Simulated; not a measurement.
Input

```
crystal:
  lattice:
    - [1.2174069498, -5.9284318654, 0.0]
    - [1.2174069498, 5.9284318654, 0.0]
    - [0.0, 0.0, 3.0854941405]
  atoms:
    - { symbol: B, position: [0.5340982812, 0.4659017188, 0.25] }
    - { symbol: B, position: [0.4659017188, 0.5340982812, 0.75] }
    - { symbol: F, position: [0.1189120792, 0.8810879208, 0.25] }
    - { symbol: F, position: [0.8810879208, 0.1189120792, 0.75] }
basis:
  ecutwfc: 420
kpoints:
  mp_grid: { grid: [12, 12, 10] }
  band_path:
    path:
      - [[0.0, 0.0, 0.0], [-0.5, 0.5, 0.0], [-0.26054222, 0.73945778, 0.0]]
      - [[0.26054222, 0.26054222, 0.0], [0.0, 0.0, 0.0], [0.0, 0.0, 0.5], [0.26054222, 0.26054222, 0.5]]
      - [[-0.26054222, 0.73945778, 0.5], [-0.5, 0.5, 0.5], [-0.5, 0.5, 0.0]]
      - [[0.0, 0.0, 0.0], [0.0, 0.5, 0.0], [0.0, 0.5, 0.5], [0.0, 0.0, 0.5], [-0.5, 0.5, 0.5]]
    npoints: 14
hamiltonian:
  xc: pbe
scf:
  occupations: { method: gaussian, width: 0.02 }
  n_extra_bands: 10
output:
  forces: true
  stress: true
  eigenvalues: true
  populations: true
  dos: { projected: true, de: 0.02, nscf_kmesh: { grid: [18, 18, 15] } }
  bader: true
  write_density: true
  write_potential: true
  elf: true
  volumetric_format: npy
```

Run with:

```sh
dft run input.yaml --threads 1 --pin off --max-ram 2560MiB --backend cpu --events-out ev --progress --plain --runs-dir out
```

Below, planes, directions and counts refer to the conventional cell (a = 2.43 Å, b = 11.86 Å, c = 3.09 Å, α = 90.00°, β = 90.00°, γ = 90.00°).

Space group Cmcm; a cell that goes back to a database of computed crystals (as listed there, or changed since), not necessarily the ambient phase; a generated structure, not necessarily the stable one.

These are results of DFT PBE, scalar-relativistic, plane waves, PAW, not measurements.

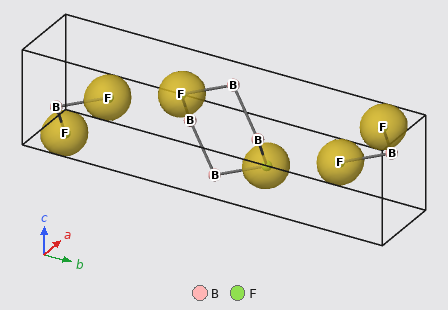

BF. Isosurface of the valence charge density (pseudo) at 1.5 e/Å³ (yellow), seen at an oblique angle. Sticks mark near contacts.

In a PAW calculation such maps are meaningful between the atoms, not at the nuclei.

> What does this surface tell about the bonding?

At this value the density breaks into separate islands; it holds about 50 % of the electrons treated as valence. It bridges none of the near contacts. It is pinched off along the shortest B–F (1.58 Å) and B–B (1.74 Å) contacts. On the grid the lowest density along these lines, outside the cores, is 0.79 e/Å³ (B–F, 1.58 Å) and 1.1 e/Å³ (B–B, 1.74 Å).

> How much charge does the calculation move between the atoms?

Electrons move from B towards F. Bader charges: B +0.81 and F −0.81 e.

Time and hardware: the PBE single point behind this (4 atoms in its input) needed 77 s on one thread of Intel Xeon Platinum 8375C (Ice Lake), with a peak memory of 0.68 GiB. The host was shared, so the time is rough. The program was a development build.
